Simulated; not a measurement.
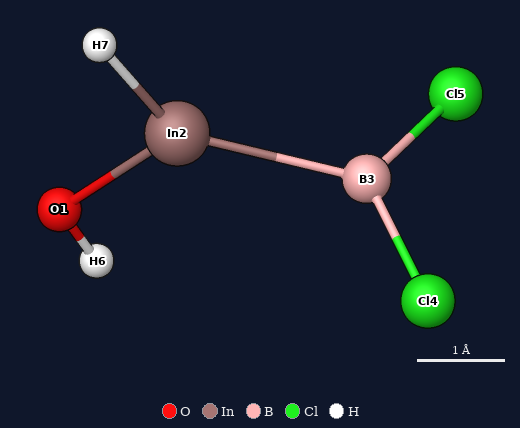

Fig. 1: The input geometry (ball-and-stick view, seen at a tilt; atoms are numbered from 1 in the order of the input). Sticks mark near contacts. Bond lengths as drawn: B–Cl 1.76 Å, B–In 2.27 Å, H–In 1.73 Å, H–O 0.98 Å and In–O 2.04 Å.

# InBH2Cl2O: nudged elastic band

- system: InBH2Cl2O
- method: UKS PBE-D4/def2-SVP

It belongs to a series of runs on one base structure; here: band between the two ends. Figures and captions count atoms from 1; the log counts them from 0 in places.

What the program printed:
```
Engine: dft, aarch64-unknown-linux-gnu
Functional definition: PBE
  parameter kappa = 0.804
  parameter beta = 0.06672455060314922
  exchange = pbe_x(kappa = kappa, mu = beta*pi^2/3)
  correlation = pbe_c(beta = beta)
1119 factors; their error is unknown
mean field evaluation 1: about -32945.1465 eV, gradient 4.5e1 eV
mean field evaluation 2: about -32791.8643 eV, gradient 1.3e2 eV
mean field evaluation 4: about -32951.3782 eV, gradient 1.9e1 eV
mean field evaluation 8: about -32953.4534 eV, gradient 1.4e-1 eV
mean field evaluation 16: about -32953.4129 eV, gradient 3.8e-4 eV
mean field -32953.41289195 eV, -1211.0155871537 hartree, gradient 1.4e-5 eV, S^2 0.000000; 0 other end points of the search recorded, 0 dependent functions left out
the calculation of the forces begins
reference -32953.41293877 eV, -1211.0155888743 hartree; 35, 35 occupied and 65, 65 virtual orbitals, 1119 factors
1119 factors; their error is unknown
mean field evaluation 32: about -32953.6329 eV, gradient 1.6e-3 eV
mean field -32953.63286726 eV, -1211.0236710971 hartree, gradient 2.4e-5 eV, S^2 0.000000; 1 other end points of the search recorded, 0 dependent functions left out
[... from here on the field's lines of each further geometry are left out, up to the last ...]
NEB iter   1: max|band force component| = 2.084e1 eV/Å  barrier→ = 10.3226 eV  barrier← = 10.5928 eV  Δτ_max = 0.1973 Å  (911 SCF iters)
NEB iter   2: max|band force component| = 6.656e0 eV/Å  barrier→ = 4.8757 eV  barrier← = 5.1459 eV  Δτ_max = 0.1952 Å  (436 SCF iters)
NEB iter   3: max|band force component| = 3.013e0 eV/Å  barrier→ = 3.0574 eV  barrier← = 3.3276 eV  Δτ_max = 0.2000 Å  (373 SCF iters)
NEB iter   4: max|band force component| = 1.569e0 eV/Å  barrier→ = 1.9504 eV  barrier← = 2.2206 eV  Δτ_max = 0.1955 Å  (330 SCF iters)
NEB iter   5: max|band force component| = 1.504e0 eV/Å  barrier→ = 1.8105 eV  barrier← = 2.0808 eV  Δτ_max = 0.2000 Å  (326 SCF iters)
NEB iter   6: max|band force component| = 2.025e0 eV/Å  barrier→ = 1.7752 eV  barrier← = 2.0454 eV  Δτ_max = 0.0997 Å  (318 SCF iters)
NEB iter   7: max|band force component| = 1.176e0 eV/Å  barrier→ = 1.6675 eV  barrier← = 1.9377 eV  Δτ_max = 0.1020 Å  (294 SCF iters)
NEB iter   8: max|band force component| = 6.082e-1 eV/Å  barrier→ = 1.5672 eV  barrier← = 1.8374 eV  Δτ_max = 0.1002 Å  (295 SCF iters)
NEB iter   9: max|band force component| = 8.233e-1 eV/Å  barrier→ = 1.4824 eV  barrier← = 1.7526 eV  CI = image 4  Δτ_max = 0.0999 Å  (295 SCF iters)
NEB iter  10: max|band force component| = 7.254e-1 eV/Å  barrier→ = 1.5273 eV  barrier← = 1.7975 eV  CI = image 4  Δτ_max = 0.1939 Å  (295 SCF iters)
NEB iter  11: max|band force component| = 7.734e-1 eV/Å  barrier→ = 1.6045 eV  barrier← = 1.8747 eV  CI = image 4  Δτ_max = 0.1008 Å  (302 SCF iters)
NEB iter  12: max|band force component| = 6.602e-1 eV/Å  barrier→ = 1.6482 eV  barrier← = 1.9184 eV  CI = image 4  Δτ_max = 0.1003 Å  (288 SCF iters)
NEB iter  13: max|band force component| = 3.927e-1 eV/Å  barrier→ = 1.6398 eV  barrier← = 1.9101 eV  CI = image 4  Δτ_max = 0.2000 Å  (287 SCF iters)
NEB iter  14: max|band force component| = 4.038e-1 eV/Å  barrier→ = 1.6372 eV  barrier← = 1.9074 eV  CI = image 4  Δτ_max = 0.1000 Å  (291 SCF iters)
NEB iter  15: max|band force component| = 1.562e-1 eV/Å  barrier→ = 1.6313 eV  barrier← = 1.9015 eV  CI = image 4  Δτ_max = 0.0673 Å  (292 SCF iters)
NEB iter  16: max|band force component| = 8.902e-2 eV/Å  barrier→ = 1.6276 eV  barrier← = 1.8978 eV  CI = image 4  Δτ_max = 0.0652 Å  (290 SCF iters)
NEB iter  17: max|band force component| = 4.285e-2 eV/Å  barrier→ = 1.6245 eV  barrier← = 1.8947 eV  CI = image 4  Δτ_max = 0.0710 Å  (295 SCF iters)
NEB iter  18: max|band force component| = 1.553e-1 eV/Å  barrier→ = 1.6234 eV  barrier← = 1.8936 eV  CI = image 4  Δτ_max = 0.0355 Å  (33 SCF iters)
NEB iter  19: max|band force component| = 1.764e-1 eV/Å  barrier→ = 1.6219 eV  barrier← = 1.8921 eV  CI = image 4  Δτ_max = 0.0358 Å  (286 SCF iters)
NEB iter  20: max|band force component| = 2.184e-1 eV/Å  barrier→ = 1.6209 eV  barrier← = 1.8911 eV  CI = image 4  Δτ_max = 0.0720 Å  (289 SCF iters)
NEB iter  21: max|band force component| = 2.123e-1 eV/Å  barrier→ = 1.6197 eV  barrier← = 1.8899 eV  CI = image 4  Δτ_max = 0.0358 Å  (285 SCF iters)
NEB iter  22: max|band force component| = 9.242e-2 eV/Å  barrier→ = 1.6191 eV  barrier← = 1.8893 eV  CI = image 4  Δτ_max = 0.0696 Å  (296 SCF iters)
NEB iter  23: max|band force component| = 6.300e-2 eV/Å  barrier→ = 1.6188 eV  barrier← = 1.8890 eV  CI = image 4  Δτ_max = 0.0385 Å  (286 SCF iters)
NEB iter  24: max|band force component| = 6.083e-2 eV/Å  barrier→ = 1.6186 eV  barrier← = 1.8888 eV  CI = image 4  Δτ_max = 0.0335 Å  (286 SCF iters)
the calculation of the forces begins
reference -32953.61597993 eV, -1211.0230504994 hartree; 35, 35 occupied and 65, 65 virtual orbitals, 1119 factors
1119 factors; their error is unknown
mean field evaluation 2112: about -32945.1256 eV, gradient 2.9e1 eV
mean field -32951.79976574 eV, -1210.9563058590 hartree, gradient 1.4e-5 eV, S^2 0.000000; 3 other end points of the search recorded, 0 dependent functions left out
the calculation of the forces begins
reference -32951.79980830 eV, -1210.9563074228 hartree; 35, 35 occupied and 65, 65 virtual orbitals, 1119 factors
NEB iter  25: max|band force component| = 4.810e-2 eV/Å  barrier→ = 1.6184 eV  barrier← = 1.8886 eV  CI = image 4  Δτ_max = 0.0000 Å  (688 SCF iters)
```

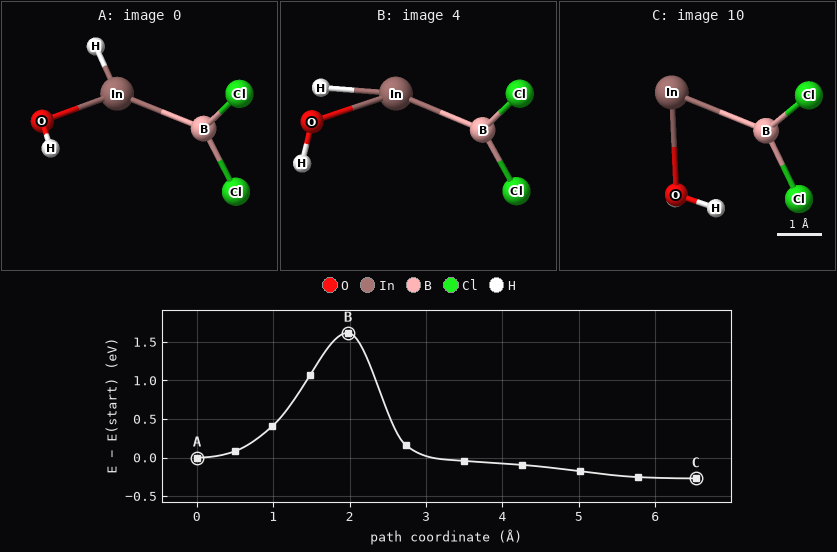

Fig. 2: Images of the last band (counted from 0; ball-and-stick, seen at a tilt) above the energy along the path; the line is a cubic interpolation that uses the forces. The highest image is number 4, 1.618 eV above the start and 1.889 eV above the end (the climbing image); the end lies 0.270 eV below the start. The path is 6.53 Å long. The band converged in 25 iterations.

```
Total energy: -32951.98673810 eV, -1210.9631769662 hartree
Atom 0 at    -1.145896    -1.338653    -1.317082 Å, force    -0.004127    -0.002440     0.002423 eV/Å
Atom 1 at    -0.852443     0.501191    -0.100814 Å, force     0.007831     0.002541    -0.002446 eV/Å
Atom 2 at     1.017780     0.656226     1.245052 Å, force    -0.005743    -0.002645     0.005525 eV/Å
Atom 3 at     0.991262     0.074252     2.907345 Å, force     0.002873    -0.001193    -0.000606 eV/Å
Atom 4 at     2.458936     1.499613     0.673261 Å, force    -0.001799     0.003043    -0.002120 eV/Å
Atom 5 at    -0.476270    -1.518377    -2.013475 Å, force     0.000870    -0.000700    -0.001191 eV/Å
Atom 6 at    -1.932168     0.057850    -1.439988 Å, force     0.000095     0.001393    -0.001585 eV/Å
Dipole moment:     0.265615     0.233890    -0.018351 e Å
this run last wrote the band of iteration 25 to [file]; this run last wrote the band within `neb.f_tol` of iteration 17 to [file]
```

The last band as extended XYZ (Å, eV, eV/Å):
```
7
Properties=species:S:1:pos:R:3:forces:R:3 image=0 energy=-32953.60511
O    -0.7650   -1.5138   -1.5166    0.0005  -0.0002  -0.0054
In   -0.8591    0.2033   -0.4242    0.0048   0.0028   0.0063
B     0.8645    0.6480    0.9898   -0.0027  -0.0097  -0.0058
Cl    0.8809    0.0000    2.6268   -0.0037   0.0002   0.0052
Cl    2.2326    1.6261    0.4696    0.0043   0.0064  -0.0038
H     0.0522   -2.0141   -1.3298    0.0002  -0.0003   0.0034
H    -2.3448    0.9825   -0.8613   -0.0034   0.0009   0.0001
7
Properties=species:S:1:pos:R:3:forces:R:3 image=1 energy=-32953.52435
O    -0.8698   -1.5384   -1.4641    0.0309   0.0378  -0.1500
In   -0.8039    0.1736   -0.3637   -0.0136  -0.0429  -0.0627
B     0.8970    0.6738    1.0778   -0.0117  -0.0310  -0.0493
Cl    0.8417    0.1745    2.7652   -0.0559  -0.0112  -0.0575
Cl    2.3129    1.5710    0.5361   -0.0389  -0.0061  -0.0359
H    -0.0134   -1.9535   -1.6661    0.1463  -0.1263   0.1723
H    -2.3034    0.8310   -0.9309   -0.0572   0.1797   0.1831
7
Properties=species:S:1:pos:R:3:forces:R:3 image=2 energy=-32953.19730
O    -0.9208   -1.5522   -1.3113    0.1407  -0.1286  -0.0830
In   -0.7870    0.2231   -0.3015    0.0545  -0.2062  -0.1834
B     0.9208    0.6899    1.1633   -0.0895  -0.0567  -0.0923
Cl    0.8944    0.1408    2.8350   -0.1037   0.0006  -0.0948
Cl    2.3562    1.5505    0.6130   -0.0688   0.0095  -0.0601
H    -0.1773   -1.7756   -1.8952    0.3121  -0.2477   0.1379
H    -2.2250    0.6556   -1.1490   -0.2452   0.6290   0.3757
7
Properties=species:S:1:pos:R:3:forces:R:3 image=3 energy=-32952.53492
O    -1.0127   -1.4546   -1.2783    0.3684  -0.3395   0.1101
In   -0.8060    0.3313   -0.2080    0.1926  -0.5264  -0.3292
B     0.9680    0.6871    1.2200   -0.1523   0.0409  -0.0773
Cl    0.9573    0.1033    2.8791   -0.0914  -0.0077  -0.0955
Cl    2.4146    1.5189    0.6512   -0.1020  -0.0163  -0.0548
H    -0.3604   -1.6246   -1.9794    0.3458  -0.2815   0.0682
H    -2.0995    0.3706   -1.3304   -0.5611   1.1304   0.3786
7
Properties=species:S:1:pos:R:3:forces:R:3 image=4 energy=-32951.98670
O    -1.1459   -1.3387   -1.3171   -0.0041  -0.0024   0.0024
In   -0.8524    0.5012   -0.1008    0.0078   0.0025  -0.0024
B     1.0178    0.6562    1.2451   -0.0057  -0.0026   0.0055
Cl    0.9913    0.0743    2.9073    0.0029  -0.0012  -0.0006
Cl    2.4589    1.4996    0.6733   -0.0018   0.0030  -0.0021
H    -0.4763   -1.5184   -2.0135    0.0009  -0.0007  -0.0012
H    -1.9322    0.0578   -1.4400    0.0001   0.0014  -0.0016
7
Properties=species:S:1:pos:R:3:forces:R:3 image=5 energy=-32953.44354
O    -1.2603   -1.2364   -1.3692   -0.1667   0.1421  -0.0775
In   -0.9748    0.8511    0.0761   -0.1503   0.4755   0.2168
B     1.0653    0.6272    1.2873    0.0515  -0.0366   0.0597
Cl    1.0886    0.0232    2.9588    0.1158  -0.0235   0.0699
Cl    2.5165    1.4939    0.7220    0.1036  -0.0249   0.0426
H    -0.5712   -1.3759   -2.0533   -0.1360   0.1484  -0.0151
H    -1.8029   -0.4509   -1.6674    0.1820  -0.6810  -0.2964
7
Properties=species:S:1:pos:R:3:forces:R:3 image=6 energy=-32953.64670
O    -1.1053   -1.0235   -1.2990    0.0137   0.0237   0.0633
In   -1.2733    1.0126    0.3111   -0.0309   0.0296   0.0216
B     0.9650    0.6454    1.2697   -0.0111  -0.0051   0.0062
Cl    1.1889   -0.1704    2.8452    0.0052  -0.0079  -0.0220
Cl    2.4403    1.4177    0.6106    0.0032  -0.0219  -0.0197
H    -0.3284   -1.1697   -1.8729    0.0155   0.0186   0.0089
H    -1.8260   -0.7800   -1.9104    0.0045  -0.0369  -0.0583
7
Properties=species:S:1:pos:R:3:forces:R:3 image=7 energy=-32953.69942
O    -0.9802   -0.8822   -1.2662    0.0069   0.0117   0.0060
In   -1.5485    0.8429    0.5788   -0.0185   0.0024   0.0117
B     0.8164    0.5637    1.2534   -0.0175  -0.0195   0.0161
Cl    1.3117   -0.2509    2.7648    0.0013   0.0104  -0.0147
Cl    2.1740    1.2670    0.3100   -0.0105  -0.0271  -0.0417
H    -0.0996   -0.8041   -1.6813    0.0226   0.0235   0.0308
H    -1.6126   -0.8042   -2.0052    0.0157  -0.0016  -0.0082
7
Properties=species:S:1:pos:R:3:forces:R:3 image=8 energy=-32953.78170
O    -0.8444   -0.7944   -1.2630    0.0226   0.0194  -0.0011
In   -1.7402    0.5612    0.7389   -0.0251  -0.0130   0.0135
B     0.6814    0.4444    1.2803   -0.0215  -0.0168  -0.0045
Cl    1.4677   -0.1853    2.7456    0.0157   0.0244   0.0082
Cl    1.8384    1.0608    0.0263   -0.0396  -0.0697  -0.0638
H     0.0387   -0.4423   -1.4998    0.0163   0.0411   0.0522
H    -1.3804   -0.7123   -2.0740    0.0317   0.0147  -0.0045
7
Properties=species:S:1:pos:R:3:forces:R:3 image=9 energy=-32953.85787
O    -0.8158   -0.7040   -1.3237   -0.0064  -0.0024   0.0061
In   -1.8269    0.1021    0.8610   -0.0041  -0.0190   0.0040
B     0.6442    0.3229    1.2694   -0.0035  -0.0094   0.0047
Cl    1.5397    0.1472    2.7920    0.0011   0.0247   0.0036
Cl    1.7107    0.7860   -0.1424   -0.0008  -0.0265  -0.0174
H     0.0657   -0.2615   -1.3434    0.0024   0.0108   0.0063
H    -1.2564   -0.4606   -2.1586    0.0113   0.0218  -0.0073
7
Properties=species:S:1:pos:R:3:forces:R:3 image=10 energy=-32953.87532
O    -0.8552   -0.6336   -1.4164   -0.0041   0.0000  -0.0021
In   -1.7736   -0.3445    0.9296    0.0054   0.0002   0.0009
B     0.6644    0.2514    1.2619    0.0087   0.0033  -0.0009
Cl    1.4656    0.5466    2.8195   -0.0041  -0.0004  -0.0017
Cl    1.7792    0.5034   -0.1667   -0.0128  -0.0043   0.0032
H     0.0609   -0.2684   -1.3428    0.0058   0.0005  -0.0001
H    -1.2801   -0.1228   -2.1308    0.0012   0.0008   0.0007
```

The run was set up as follows.

Input:
```yaml
crystal:
  periodic: [false, false, false]
  atoms:
    - { symbol: O, position_ang: [-0.765028, -1.51379, -1.516618] }
    - { symbol: In, position_ang: [-0.859122, 0.203344, -0.424197] }
    - { symbol: B, position_ang: [0.864494, 0.647961, 0.989762] }
    - { symbol: Cl, position_ang: [0.880943, 3.0e-05, 2.6268] }
    - { symbol: Cl, position_ang: [2.232583, 1.626144, 0.469621] }
    - { symbol: H, position_ang: [0.052175, -2.014119, -1.329816] }
    - { symbol: H, position_ang: [-2.344844, 0.982531, -0.861253] }
magnetization:
  spin_polarized: true
basis:
  gaussian: { orbitals: def2-SVP }
hamiltonian:
  xc: pbe
  dispersion: d4
neb:
  order_check: false
  images: 9
  f_tol: 0.05
  max_iterations: 38
  final_atoms:
    - { symbol: O, position_ang: [-0.85520849, -0.63357411, -1.41644876] }
    - { symbol: In, position_ang: [-1.77358643, -0.34449109, 0.92958303] }
    - { symbol: B, position_ang: [0.66438551, 0.25142575, 1.26186034] }
    - { symbol: Cl, position_ang: [1.46560322, 0.546628, 2.81954842] }
    - { symbol: Cl, position_ang: [1.77919022, 0.5033672, -0.16668593] }
    - { symbol: H, position_ang: [0.06087277, -0.26841198, -1.34278845] }
    - { symbol: H, position_ang: [-1.2800558, -0.12284276, -2.13076964] }
  initial_path:
    images:
      - { positions_ang: [[-0.765028, -1.51379, -1.516618], [-0.859122, 0.203344, -0.424197], [0.864494, 0.647961, 0.989762], [0.880943, 3.0e-05, 2.6268], [2.232583, 1.626144, 0.469621], [0.052175, -2.014119, -1.329816], [-2.344844, 0.982531, -0.861253]] }
      - { positions_ang: [[-0.77987759, -1.39889524, -1.45842244], [-0.84291796, 0.22035177, -0.35166967], [0.83282952, 0.74060495, 1.03929259], [0.81890237, -0.09089636, 2.53851274], [2.18451663, 1.53554403, 0.35178302], [0.03442065, -1.87971188, -1.26653457], [-2.18667262, 0.80510372, -0.89866267]] }
      - { positions_ang: [[-0.79472718, -1.28400047, -1.40022689], [-0.82671393, 0.23735954, -0.27914235], [0.80116504, 0.83324891, 1.08882319], [0.75686173, -0.18182273, 2.45022549], [2.13645027, 1.44494406, 0.23394503], [0.0166663, -1.74530476, -1.20325314], [-2.02850124, 0.62767644, -0.93607234]] }
      - { positions_ang: [[-0.80957677, -1.16910571, -1.34203133], [-0.81050989, 0.25436731, -0.20661502], [0.76950056, 0.92589286, 1.13835378], [0.6948211, -0.27274909, 2.36193823], [2.0883839, 1.3543441, 0.11610705], [-0.00108805, -1.61089764, -1.1399717], [-1.87032986, 0.45024917, -0.97348201]] }
      - { positions_ang: [[-0.82442636, -1.05421094, -1.28383578], [-0.79430585, 0.27137508, -0.1340877], [0.73783608, 1.01853682, 1.18788438], [0.63278047, -0.36367545, 2.27365098], [2.04031754, 1.26374413, -0.00173093], [-0.01884239, -1.47649052, -1.07669027], [-1.71215848, 0.27282189, -1.01089168]] }
      - { positions_ang: [[-0.83927595, -0.93931618, -1.22564022], [-0.77810182, 0.28838286, -0.06156037], [0.7061716, 1.11118077, 1.23741497], [0.57073983, -0.45460182, 2.18536372], [1.99225117, 1.17314416, -0.11956891], [-0.03659674, -1.3420834, -1.01340884], [-1.5539871, 0.09539461, -1.04830135]] }
      - { positions_ang: [[-0.84246245, -0.87816776, -1.26380193], [-0.97719874, 0.16180807, 0.13666831], [0.69781438, 0.93922977, 1.24230404], [0.74971251, -0.25435585, 2.31220066], [1.94963898, 1.03918877, -0.12899232], [-0.01710284, -1.12734912, -1.07928476], [-1.49920084, 0.05174714, -1.264795]] }
      - { positions_ang: [[-0.84564896, -0.81701935, -1.30196364], [-1.17629566, 0.03523328, 0.33489699], [0.68945716, 0.76727876, 1.24719312], [0.92868519, -0.05410989, 2.4390376], [1.90702679, 0.90523338, -0.13841572], [0.00239106, -0.91261483, -1.14516068], [-1.44441458, 0.00809966, -1.48128866]] }
      - { positions_ang: [[-0.84883547, -0.75587094, -1.34012534], [-1.37539259, -0.09134151, 0.53312567], [0.68109995, 0.59532776, 1.25208219], [1.10765786, 0.14613607, 2.56587454], [1.8644146, 0.77127798, -0.14783913], [0.02188497, -0.69788055, -1.21103661], [-1.38962832, -0.03554781, -1.69778232]] }
      - { positions_ang: [[-0.85202198, -0.69472253, -1.37828705], [-1.57448951, -0.2179163, 0.73135435], [0.67274273, 0.42337675, 1.25697127], [1.28663054, 0.34638204, 2.69271148], [1.82180241, 0.63732259, -0.15726253], [0.04137887, -0.48314627, -1.27691253], [-1.33484206, -0.07919529, -1.91427598]] }
      - { positions_ang: [[-0.85520849, -0.63357411, -1.41644876], [-1.77358643, -0.34449109, 0.92958303], [0.66438551, 0.25142575, 1.26186034], [1.46560322, 0.546628, 2.81954842], [1.77919022, 0.5033672, -0.16668593], [0.06087277, -0.26841198, -1.34278845], [-1.2800558, -0.12284276, -2.13076964]] }
```

Run as:
```bash
dft run input.yaml --threads 2 --pin off --max-ram 3072MiB --backend cpu --events-out ev --progress --plain --runs-dir out
```

Results in brief:

| quantity | value |
| --- | --- |
| outcome | converged |
| highest image above the start | 1.618 eV |
| highest image above the end | 1.889 eV |
| hardware | 2 threads of Arm Neoverse V1, 24 GiB of memory available, shared host |
| wall time | 14 min (CPU time 28 min) |
| peak memory | 0.26 GiB |

Remarks:

Whether the highest image is a saddle point, and of what order, was not checked.
